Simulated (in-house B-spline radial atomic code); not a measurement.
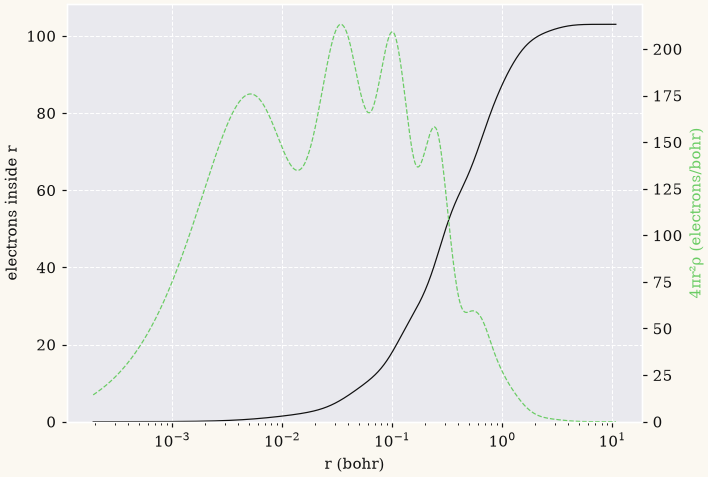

Rf⁺ (Z = 104, 103 electrons); electrons: [Rn] 5f14 6d1 7s2 (high spin). Computed with an in-house B-spline radial code: scalar-relativistic (spin-free one-electron X2C) TPSSh, spin-polarised, spherical density, exact exchange averaged over the configuration, Fermi nucleus, basis-set limit. Radial functions and radii carry no picture-change correction.

The plot shows the number of electrons inside radius r (solid) and the radial density 4πr²ρ (dashed).

> Describe it and give its main numbers.

The count levels off at 103 electrons. Half of them lie within 0.320 bohr, 90 % within 1.25 bohr and 99 % within 3.20 bohr. The radial density has minima at 0.014, 0.062, 0.17 and 0.48 bohr, where the count stands at 2.0, 10.7, 30.1 and 63.1; these part the shells that the density resolves.

The calculation behind this took 1.3 s of wall time on one thread (processor not recorded).
